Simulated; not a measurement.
# Molecular dynamics, with input and output: Si2NH9O (part 1 of 5)

The run: molecular dynamics of Si2NH9O. Method and program: RKS PBE-D4/def2-mTZVP.

It belongs to a series of runs on one base structure; here: dynamics from the highest image of the converged band. Figures and captions count atoms from 1; the log counts them from 0 in places.

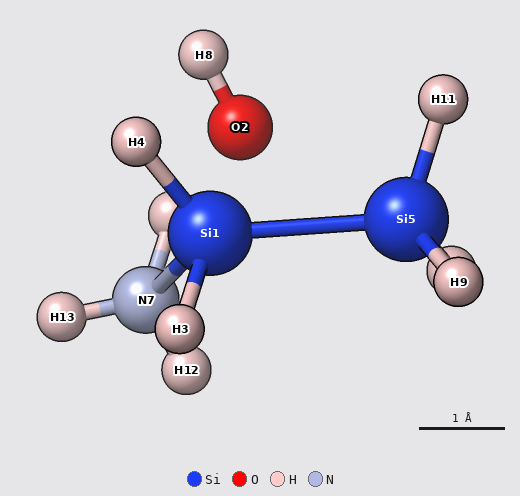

Figure 1. The starting structure (ball-and-stick view, seen at a tilt; atoms are numbered from 1 in the order of the input). Bond lengths as drawn: H–N 1.02 to 1.18 Å, H–O 0.97 Å, H–Si 1.50 to 1.53 Å, N–Si 1.91 Å and Si–Si 2.34 Å.

## Input file
```yaml
crystal:
  periodic: [false, false, false]
  atoms:
    - { symbol: Si, position_ang: [-0.430325, 0.687475, -0.253999] }
    - { symbol: O, position_ang: [1.108036, 0.085537, 1.158203] }
    - { symbol: H, position_ang: [-1.237823, 1.035914, -1.507623] }
    - { symbol: H, position_ang: [-0.526501, 1.98182, 0.496521] }
    - { symbol: Si, position_ang: [-1.35617, -1.293566, 0.577062] }
    - { symbol: H, position_ang: [1.677202, 0.3489, -0.052289] }
    - { symbol: "N", position_ang: [1.252128, 0.543768, -1.138602] }
    - { symbol: H, position_ang: [1.246136, 0.754113, 1.853293] }
    - { symbol: H, position_ang: [-2.69526, -1.620219, -0.023775] }
    - { symbol: H, position_ang: [-0.428753, -2.421687, 0.228093] }
    - { symbol: H, position_ang: [-1.509146, -1.234989, 2.06401] }
    - { symbol: H, position_ang: [1.340498, -0.255482, -1.773221] }
    - { symbol: H, position_ang: [1.560078, 1.388513, -1.627673] }
basis:
  gaussian: { orbitals: def2-mTZVP }
hamiltonian:
  xc: pbe
  dispersion: d4
md:
  timestep: 0.5
  n_steps: 200
  ensemble: nve
  temperature: 300.0
  initial_velocities: maxwell_boltzmann
  seed: 11364
```

Launched with:
```bash
dft run input.yaml --threads 4 --pin off --max-ram 5120MiB --backend cpu --events-out ev --progress --plain --runs-dir out
```

## Log
```
Engine: dft, aarch64-unknown-linux-gnu
Functional definition: PBE
  parameter kappa = 0.804
  parameter beta = 0.06672455060314922
  exchange = pbe_x(kappa = kappa, mu = beta*pi^2/3)
  correlation = pbe_c(beta = beta)
1114 factors; their error is unknown
mean field evaluation 1: about -19414.9512 eV, gradient 8.3e1 eV
mean field evaluation 2: about -19313.0216 eV, gradient 2.0e2 eV
mean field evaluation 4: about -19426.6348 eV, gradient 1.9e1 eV
mean field evaluation 8: about -19427.3788 eV, gradient 3.2e-1 eV
mean field evaluation 16: about -19427.3549 eV, gradient 8.0e-4 eV
mean field -19427.35493145 eV, -713.9421253967 hartree, gradient 4.9e-5 eV, S^2 0.000000; 0 other end points of the search recorded, 0 dependent functions left out
the calculation of the forces begins
reference -19427.35497787 eV, -713.9421271026 hartree; 26, 26 occupied and 88, 88 virtual orbitals, 1114 factors
md step     0: t =     0.00 fs  T =   300.0 K  F+E_penalty+E_count = -19427.62557277 eV  E_kin = 0.426558 eV  conserved = -19427.19901478 eV  (28 SCF iters)
these checks for a lower state are left out or cut short: starts, cluster_reference, orbital_swaps, neighbouring_geometries, increment
1114 factors; their error is unknown
mean field -19427.34621388 eV, -713.9418050318 hartree, gradient 1.2e-5 eV, S^2 0.000000; 0 other end points of the search recorded, 0 dependent functions left out
the calculation of the forces begins
reference -19427.34626029 eV, -713.9418067375 hartree; 26, 26 occupied and 88, 88 virtual orbitals, 1114 factors
md step     1: t =     0.50 fs  T =   294.1 K  F+E_penalty+E_count = -19427.61703961 eV  E_kin = 0.418111 eV  conserved = -19427.19892844 eV  (30 SCF iters)
[... from here on the SCF iterations and repeated set-up lines of each step are left out, up to the last step ...]
md step     2: t =     1.00 fs  T =   276.2 K  F+E_penalty+E_count = -19427.59127051 eV  E_kin = 0.392661 eV  conserved = -19427.19860988 eV  (31 SCF iters)
md step     3: t =     1.50 fs  T =   249.9 K  F+E_penalty+E_count = -19427.55346233 eV  E_kin = 0.355302 eV  conserved = -19427.19816054 eV  (30 SCF iters)
md step     4: t =     2.00 fs  T =   220.2 K  F+E_penalty+E_count = -19427.51086459 eV  E_kin = 0.313147 eV  conserved = -19427.19771758 eV  (30 SCF iters)
md step     5: t =     2.50 fs  T =   192.2 K  F+E_penalty+E_count = -19427.47063862 eV  E_kin = 0.273240 eV  conserved = -19427.19739854 eV  (30 SCF iters)
md step     6: t =     3.00 fs  T =   169.3 K  F+E_penalty+E_count = -19427.43801522 eV  E_kin = 0.240758 eV  conserved = -19427.19725678 eV  (31 SCF iters)
md step     7: t =     3.50 fs  T =   153.4 K  F+E_penalty+E_count = -19427.41543676 eV  E_kin = 0.218163 eV  conserved = -19427.19727330 eV  (31 SCF iters)
md step     8: t =     4.00 fs  T =   144.5 K  F+E_penalty+E_count = -19427.40281290 eV  E_kin = 0.205426 eV  conserved = -19427.19738673 eV  (30 SCF iters)
md step     9: t =     4.50 fs  T =   141.3 K  F+E_penalty+E_count = -19427.39845360 eV  E_kin = 0.200920 eV  conserved = -19427.19753319 eV  (31 SCF iters)
md step    10: t =     5.00 fs  T =   142.4 K  F+E_penalty+E_count = -19427.40008369 eV  E_kin = 0.202416 eV  conserved = -19427.19766811 eV  (30 SCF iters)
md step    11: t =     5.50 fs  T =   146.1 K  F+E_penalty+E_count = -19427.40556933 eV  E_kin = 0.207798 eV  conserved = -19427.19777170 eV  (30 SCF iters)
md step    12: t =     6.00 fs  T =   151.5 K  F+E_penalty+E_count = -19427.41324428 eV  E_kin = 0.215396 eV  conserved = -19427.19784827 eV  (30 SCF iters)
md step    13: t =     6.50 fs  T =   157.5 K  F+E_penalty+E_count = -19427.42183850 eV  E_kin = 0.223916 eV  conserved = -19427.19792291 eV  (31 SCF iters)
md step    14: t =     7.00 fs  T =   163.2 K  F+E_penalty+E_count = -19427.43008043 eV  E_kin = 0.232052 eV  conserved = -19427.19802851 eV  (31 SCF iters)
md step    15: t =     7.50 fs  T =   167.4 K  F+E_penalty+E_count = -19427.43620520 eV  E_kin = 0.238026 eV  conserved = -19427.19817922 eV  (31 SCF iters)
md step    16: t =     8.00 fs  T =   168.4 K  F+E_penalty+E_count = -19427.43777025 eV  E_kin = 0.239422 eV  conserved = -19427.19834817 eV  (31 SCF iters)
md step    17: t =     8.50 fs  T =   164.3 K  F+E_penalty+E_count = -19427.43210045 eV  E_kin = 0.233631 eV  conserved = -19427.19846944 eV  (31 SCF iters)
md step    18: t =     9.00 fs  T =   153.9 K  F+E_penalty+E_count = -19427.41732263 eV  E_kin = 0.218856 eV  conserved = -19427.19846678 eV  (30 SCF iters)
md step    19: t =     9.50 fs  T =   137.3 K  F+E_penalty+E_count = -19427.39355893 eV  E_kin = 0.195271 eV  conserved = -19427.19828814 eV  (31 SCF iters)
md step    20: t =    10.00 fs  T =   116.6 K  F+E_penalty+E_count = -19427.36372022 eV  E_kin = 0.165785 eV  conserved = -19427.19793512 eV  (31 SCF iters)
md step    21: t =    10.50 fs  T =    95.6 K  F+E_penalty+E_count = -19427.33345143 eV  E_kin = 0.135977 eV  conserved = -19427.19747475 eV  (31 SCF iters)
md step    22: t =    11.00 fs  T =    79.5 K  F+E_penalty+E_count = -19427.31004402 eV  E_kin = 0.113013 eV  conserved = -19427.19703113 eV  (31 SCF iters)
md step    23: t =    11.50 fs  T =    72.9 K  F+E_penalty+E_count = -19427.30047127 eV  E_kin = 0.103721 eV  conserved = -19427.19674988 eV  (30 SCF iters)
md step    24: t =    12.00 fs  T =    79.0 K  F+E_penalty+E_count = -19427.30912451 eV  E_kin = 0.112385 eV  conserved = -19427.19673999 eV  (30 SCF iters)
md step    25: t =    12.50 fs  T =    97.8 K  F+E_penalty+E_count = -19427.33614065 eV  E_kin = 0.139118 eV  conserved = -19427.19702227 eV  (31 SCF iters)
md step    26: t =    13.00 fs  T =   126.3 K  F+E_penalty+E_count = -19427.37709290 eV  E_kin = 0.179575 eV  conserved = -19427.19751782 eV  (31 SCF iters)
md step    27: t =    13.50 fs  T =   159.0 K  F+E_penalty+E_count = -19427.42421095 eV  E_kin = 0.226126 eV  conserved = -19427.19808469 eV  (31 SCF iters)
md step    28: t =    14.00 fs  T =   189.9 K  F+E_penalty+E_count = -19427.46859082 eV  E_kin = 0.270017 eV  conserved = -19427.19857350 eV  (31 SCF iters)
md step    29: t =    14.50 fs  T =   213.6 K  F+E_penalty+E_count = -19427.50253823 eV  E_kin = 0.303665 eV  conserved = -19427.19887297 eV  (31 SCF iters)
md step    30: t =    15.00 fs  T =   226.7 K  F+E_penalty+E_count = -19427.52132861 eV  E_kin = 0.322395 eV  conserved = -19427.19893361 eV  (31 SCF iters)
md step    31: t =    15.50 fs  T =   228.7 K  F+E_penalty+E_count = -19427.52399506 eV  E_kin = 0.325222 eV  conserved = -19427.19877294 eV  (31 SCF iters)
md step    32: t =    16.00 fs  T =   221.2 K  F+E_penalty+E_count = -19427.51304526 eV  E_kin = 0.314577 eV  conserved = -19427.19846795 eV  (30 SCF iters)
md step    33: t =    16.50 fs  T =   207.6 K  F+E_penalty+E_count = -19427.49324833 eV  E_kin = 0.295120 eV  conserved = -19427.19812861 eV  (30 SCF iters, 3 dispersion substeps)
md step    34: t =    17.00 fs  T =   191.3 K  F+E_penalty+E_count = -19427.46991633 eV  E_kin = 0.272060 eV  conserved = -19427.19785677 eV  (31 SCF iters, 3 dispersion substeps)
md step    35: t =    17.50 fs  T =   175.6 K  F+E_penalty+E_count = -19427.44732435 eV  E_kin = 0.249618 eV  conserved = -19427.19770628 eV  (31 SCF iters, 3 dispersion substeps)
md step    36: t =    18.00 fs  T =   161.9 K  F+E_penalty+E_count = -19427.42786775 eV  E_kin = 0.230199 eV  conserved = -19427.19766896 eV  (31 SCF iters, 3 dispersion substeps)
md step    37: t =    18.50 fs  T =   150.8 K  F+E_penalty+E_count = -19427.41217617 eV  E_kin = 0.214486 eV  conserved = -19427.19769064 eV  (31 SCF iters, 3 dispersion substeps)
md step    38: t =    19.00 fs  T =   142.2 K  F+E_penalty+E_count = -19427.39993778 eV  E_kin = 0.202231 eV  conserved = -19427.19770646 eV  (32 SCF iters, 3 dispersion substeps)
md step    39: t =    19.50 fs  T =   135.9 K  F+E_penalty+E_count = -19427.39091144 eV  E_kin = 0.193240 eV  conserved = -19427.19767150 eV  (31 SCF iters, 3 dispersion substeps)
md step    40: t =    20.00 fs  T =   132.2 K  F+E_penalty+E_count = -19427.38562082 eV  E_kin = 0.188038 eV  conserved = -19427.19758291 eV  (31 SCF iters, 3 dispersion substeps)
md step    41: t =    20.50 fs  T =   132.2 K  F+E_penalty+E_count = -19427.38538540 eV  E_kin = 0.187899 eV  conserved = -19427.19748619 eV  (31 SCF iters, 3 dispersion substeps)
md step    42: t =    21.00 fs  T =   136.5 K  F+E_penalty+E_count = -19427.39161004 eV  E_kin = 0.194154 eV  conserved = -19427.19745601 eV  (31 SCF iters, 3 dispersion substeps)
md step    43: t =    21.50 fs  T =   145.6 K  F+E_penalty+E_count = -19427.40464019 eV  E_kin = 0.207087 eV  conserved = -19427.19755315 eV  (31 SCF iters, 3 dispersion substeps)
md step    44: t =    22.00 fs  T =   158.3 K  F+E_penalty+E_count = -19427.42284591 eV  E_kin = 0.225066 eV  conserved = -19427.19777982 eV  (29 SCF iters, 3 dispersion substeps)
md step    45: t =    22.50 fs  T =   172.0 K  F+E_penalty+E_count = -19427.44260084 eV  E_kin = 0.244532 eV  conserved = -19427.19806909 eV  (30 SCF iters, 3 dispersion substeps)
md step    46: t =    23.00 fs  T =   183.6 K  F+E_penalty+E_count = -19427.45931630 eV  E_kin = 0.260999 eV  conserved = -19427.19831737 eV  (30 SCF iters, 3 dispersion substeps)
md step    47: t =    23.50 fs  T =   190.3 K  F+E_penalty+E_count = -19427.46904308 eV  E_kin = 0.270608 eV  conserved = -19427.19843547 eV  (30 SCF iters, 3 dispersion substeps)
md step    48: t =    24.00 fs  T =   190.9 K  F+E_penalty+E_count = -19427.46987892 eV  E_kin = 0.271497 eV  conserved = -19427.19838211 eV  (29 SCF iters, 3 dispersion substeps)
md step    49: t =    24.50 fs  T =   186.0 K  F+E_penalty+E_count = -19427.46264318 eV  E_kin = 0.264471 eV  conserved = -19427.19817198 eV  (30 SCF iters, 3 dispersion substeps)
md step    50: t =    25.00 fs  T =   177.8 K  F+E_penalty+E_count = -19427.45066468 eV  E_kin = 0.252798 eV  conserved = -19427.19786708 eV  (30 SCF iters, 3 dispersion substeps)
md step    51: t =    25.50 fs  T =   169.7 K  F+E_penalty+E_count = -19427.43880017 eV  E_kin = 0.241239 eV  conserved = -19427.19756123 eV  (30 SCF iters, 3 dispersion substeps)
md step    52: t =    26.00 fs  T =   165.0 K  F+E_penalty+E_count = -19427.43195531 eV  E_kin = 0.234603 eV  conserved = -19427.19735190 eV  (30 SCF iters, 3 dispersion substeps)
md step    53: t =    26.50 fs  T =   166.2 K  F+E_penalty+E_count = -19427.43355537 eV  E_kin = 0.236250 eV  conserved = -19427.19730501 eV  (30 SCF iters, 3 dispersion substeps)
md step    54: t =    27.00 fs  T =   173.8 K  F+E_penalty+E_count = -19427.44452939 eV  E_kin = 0.247107 eV  conserved = -19427.19742246 eV  (30 SCF iters, 3 dispersion substeps)
md step    55: t =    27.50 fs  T =   186.8 K  F+E_penalty+E_count = -19427.46328245 eV  E_kin = 0.265645 eV  conserved = -19427.19763747 eV  (29 SCF iters, 3 dispersion substeps)
md step    56: t =    28.00 fs  T =   203.2 K  F+E_penalty+E_count = -19427.48672488 eV  E_kin = 0.288883 eV  conserved = -19427.19784212 eV  (29 SCF iters, 3 dispersion substeps)
md step    57: t =    28.50 fs  T =   220.8 K  F+E_penalty+E_count = -19427.51191301 eV  E_kin = 0.313972 eV  conserved = -19427.19794067 eV  (29 SCF iters, 3 dispersion substeps)
md step    58: t =    29.00 fs  T =   238.8 K  F+E_penalty+E_count = -19427.53748208 eV  E_kin = 0.339577 eV  conserved = -19427.19790547 eV  (31 SCF iters, 3 dispersion substeps)
md step    59: t =    29.50 fs  T =   257.6 K  F+E_penalty+E_count = -19427.56403551 eV  E_kin = 0.366232 eV  conserved = -19427.19780330 eV  (31 SCF iters, 3 dispersion substeps)
md step    60: t =    30.00 fs  T =   278.0 K  F+E_penalty+E_count = -19427.59311085 eV  E_kin = 0.395343 eV  conserved = -19427.19776749 eV  (30 SCF iters, 3 dispersion substeps)
md step    61: t =    30.50 fs  T =   300.5 K  F+E_penalty+E_count = -19427.62518079 eV  E_kin = 0.427266 eV  conserved = -19427.19791462 eV  (31 SCF iters, 3 dispersion substeps)
md step    62: t =    31.00 fs  T =   323.3 K  F+E_penalty+E_count = -19427.65792708 eV  E_kin = 0.459668 eV  conserved = -19427.19825877 eV  (31 SCF iters, 3 dispersion substeps)
md step    63: t =    31.50 fs  T =   342.8 K  F+E_penalty+E_count = -19427.68605258 eV  E_kin = 0.487366 eV  conserved = -19427.19868645 eV  (30 SCF iters, 3 dispersion substeps)
md step    64: t =    32.00 fs  T =   354.4 K  F+E_penalty+E_count = -19427.70299257 eV  E_kin = 0.503977 eV  conserved = -19427.19901592 eV  (30 SCF iters, 3 dispersion substeps)
md step    65: t =    32.50 fs  T =   354.9 K  F+E_penalty+E_count = -19427.70367280 eV  E_kin = 0.504579 eV  conserved = -19427.19909346 eV  (31 SCF iters, 3 dispersion substeps)
md step    66: t =    33.00 fs  T =   343.2 K  F+E_penalty+E_count = -19427.68687970 eV  E_kin = 0.488016 eV  conserved = -19427.19886329 eV  (30 SCF iters, 3 dispersion substeps)
md step    67: t =    33.50 fs  T =   322.0 K  F+E_penalty+E_count = -19427.65616643 eV  E_kin = 0.457787 eV  conserved = -19427.19837959 eV  (31 SCF iters, 3 dispersion substeps)
md step    68: t =    34.00 fs  T =   296.3 K  F+E_penalty+E_count = -19427.61906391 eV  E_kin = 0.421290 eV  conserved = -19427.19777414 eV  (31 SCF iters, 3 dispersion substeps)
md step    69: t =    34.50 fs  T =   272.8 K  F+E_penalty+E_count = -19427.58504836 eV  E_kin = 0.387839 eV  conserved = -19427.19720951 eV  (31 SCF iters, 3 dispersion substeps)
md step    70: t =    35.00 fs  T =   257.5 K  F+E_penalty+E_count = -19427.56298412 eV  E_kin = 0.366148 eV  conserved = -19427.19683563 eV  (31 SCF iters, 3 dispersion substeps)
md step    71: t =    35.50 fs  T =   254.6 K  F+E_penalty+E_count = -19427.55875064 eV  E_kin = 0.361998 eV  conserved = -19427.19675243 eV  (31 SCF iters, 3 dispersion substeps)
md step    72: t =    36.00 fs  T =   264.9 K  F+E_penalty+E_count = -19427.57366111 eV  E_kin = 0.376678 eV  conserved = -19427.19698282 eV  (31 SCF iters, 3 dispersion substeps)
md step    73: t =    36.50 fs  T =   286.0 K  F+E_penalty+E_count = -19427.60410081 eV  E_kin = 0.406636 eV  conserved = -19427.19746506 eV  (30 SCF iters, 3 dispersion substeps)
md step    74: t =    37.00 fs  T =   312.6 K  F+E_penalty+E_count = -19427.64251994 eV  E_kin = 0.444455 eV  conserved = -19427.19806444 eV  (30 SCF iters, 3 dispersion substeps)
md step    75: t =    37.50 fs  T =   338.3 K  F+E_penalty+E_count = -19427.67958524 eV  E_kin = 0.480982 eV  conserved = -19427.19860301 eV  (30 SCF iters, 3 dispersion substeps)
md step    76: t =    38.00 fs  T =   357.4 K  F+E_penalty+E_count = -19427.70700505 eV  E_kin = 0.508102 eV  conserved = -19427.19890276 eV  (30 SCF iters, 3 dispersion substeps)
md step    77: t =    38.50 fs  T =   366.7 K  F+E_penalty+E_count = -19427.72029977 eV  E_kin = 0.521452 eV  conserved = -19427.19884795 eV  (31 SCF iters, 3 dispersion substeps)
md step    78: t =    39.00 fs  T =   367.2 K  F+E_penalty+E_count = -19427.72052232 eV  E_kin = 0.522065 eV  conserved = -19427.19845717 eV  (29 SCF iters, 3 dispersion substeps)
md step    79: t =    39.50 fs  T =   362.9 K  F+E_penalty+E_count = -19427.71385780 eV  E_kin = 0.515940 eV  conserved = -19427.19791762 eV  (30 SCF iters, 3 dispersion substeps)
md step    80: t =    40.00 fs  T =   359.5 K  F+E_penalty+E_count = -19427.70868507 eV  E_kin = 0.511170 eV  conserved = -19427.19751459 eV  (28 SCF iters, 3 dispersion substeps)
md step    81: t =    40.50 fs  T =   361.3 K  F+E_penalty+E_count = -19427.71124219 eV  E_kin = 0.513781 eV  conserved = -19427.19746116 eV  (29 SCF iters, 3 dispersion substeps)
md step    82: t =    41.00 fs  T =   369.0 K  F+E_penalty+E_count = -19427.72242813 eV  E_kin = 0.524675 eV  conserved = -19427.19775312 eV  (30 SCF iters, 3 dispersion substeps)
md step    83: t =    41.50 fs  T =   379.5 K  F+E_penalty+E_count = -19427.73784071 eV  E_kin = 0.539658 eV  conserved = -19427.19818252 eV  (31 SCF iters, 3 dispersion substeps)
md step    84: t =    42.00 fs  T =   388.5 K  F+E_penalty+E_count = -19427.75086660 eV  E_kin = 0.552375 eV  conserved = -19427.19849126 eV  (31 SCF iters, 3 dispersion substeps)
md step    85: t =    42.50 fs  T =   392.5 K  F+E_penalty+E_count = -19427.75660414 eV  E_kin = 0.558080 eV  conserved = -19427.19852383 eV  (30 SCF iters, 3 dispersion substeps)
md step    86: t =    43.00 fs  T =   391.1 K  F+E_penalty+E_count = -19427.75432660 eV  E_kin = 0.556046 eV  conserved = -19427.19828031 eV  (30 SCF iters, 3 dispersion substeps)
md step    87: t =    43.50 fs  T =   386.6 K  F+E_penalty+E_count = -19427.74759720 eV  E_kin = 0.549718 eV  conserved = -19427.19787895 eV  (30 SCF iters, 3 dispersion substeps)
md step    88: t =    44.00 fs  T =   383.3 K  F+E_penalty+E_count = -19427.74251964 eV  E_kin = 0.545035 eV  conserved = -19427.19748512 eV  (30 SCF iters, 3 dispersion substeps)
md step    89: t =    44.50 fs  T =   385.4 K  F+E_penalty+E_count = -19427.74518139 eV  E_kin = 0.547932 eV  conserved = -19427.19724913 eV  (31 SCF iters, 3 dispersion substeps)
md step    90: t =    45.00 fs  T =   395.3 K  F+E_penalty+E_count = -19427.75927981 eV  E_kin = 0.562016 eV  conserved = -19427.19726423 eV  (30 SCF iters, 3 dispersion substeps)
md step    91: t =    45.50 fs  T =   412.9 K  F+E_penalty+E_count = -19427.78461796 eV  E_kin = 0.587070 eV  conserved = -19427.19754776 eV  (31 SCF iters, 3 dispersion substeps)
md step    92: t =    46.00 fs  T =   435.2 K  F+E_penalty+E_count = -19427.81680324 eV  E_kin = 0.618762 eV  conserved = -19427.19804160 eV  (31 SCF iters, 3 dispersion substeps)
md step    93: t =    46.50 fs  T =   456.8 K  F+E_penalty+E_count = -19427.84815285 eV  E_kin = 0.649523 eV  conserved = -19427.19863014 eV  (30 SCF iters, 3 dispersion substeps)
md step    94: t =    47.00 fs  T =   471.5 K  F+E_penalty+E_count = -19427.86955178 eV  E_kin = 0.670391 eV  conserved = -19427.19916075 eV  (31 SCF iters, 3 dispersion substeps)
md step    95: t =    47.50 fs  T =   473.6 K  F+E_penalty+E_count = -19427.87291085 eV  E_kin = 0.673444 eV  conserved = -19427.19946700 eV  (30 SCF iters, 3 dispersion substeps)
md step    96: t =    48.00 fs  T =   460.2 K  F+E_penalty+E_count = -19427.85380377 eV  E_kin = 0.654397 eV  conserved = -19427.19940725 eV  (31 SCF iters, 3 dispersion substeps)
md step    97: t =    48.50 fs  T =   432.3 K  F+E_penalty+E_count = -19427.81362450 eV  E_kin = 0.614694 eV  conserved = -19427.19893049 eV  (30 SCF iters, 3 dispersion substeps)
md step    98: t =    49.00 fs  T =   395.3 K  F+E_penalty+E_count = -19427.76022050 eV  E_kin = 0.562067 eV  conserved = -19427.19815358 eV  (30 SCF iters, 3 dispersion substeps)
md step    99: t =    49.50 fs  T =   357.7 K  F+E_penalty+E_count = -19427.70592868 eV  E_kin = 0.508560 eV  conserved = -19427.19736830 eV  (29 SCF iters, 3 dispersion substeps)
md step   100: t =    50.00 fs  T =   327.8 K  F+E_penalty+E_count = -19427.66303516 eV  E_kin = 0.466121 eV  conserved = -19427.19691465 eV  (30 SCF iters, 3 dispersion substeps)
md step   101: t =    50.50 fs  T =   310.6 K  F+E_penalty+E_count = -19427.63863380 eV  E_kin = 0.441661 eV  conserved = -19427.19697235 eV  (31 SCF iters, 3 dispersion substeps)
md step   102: t =    51.00 fs  T =   305.6 K  F+E_penalty+E_count = -19427.63194076 eV  E_kin = 0.434497 eV  conserved = -19427.19744339 eV  (29 SCF iters, 3 dispersion substeps)
md step   103: t =    51.50 fs  T =   307.9 K  F+E_penalty+E_count = -19427.63575385 eV  E_kin = 0.437720 eV  conserved = -19427.19803356 eV  (30 SCF iters, 3 dispersion substeps)
md step   104: t =    52.00 fs  T =   311.2 K  F+E_penalty+E_count = -19427.64089335 eV  E_kin = 0.442446 eV  conserved = -19427.19844690 eV  (30 SCF iters, 3 dispersion substeps)
```

Cost: the PBE-D4/def2-mTZVP dynamics run behind this (13 atoms in its input) took 6.6 min (wall time) on 4 threads of Arm Neoverse N1, with a peak memory of 0.17 GiB. The host was shared, and the program was a development build.
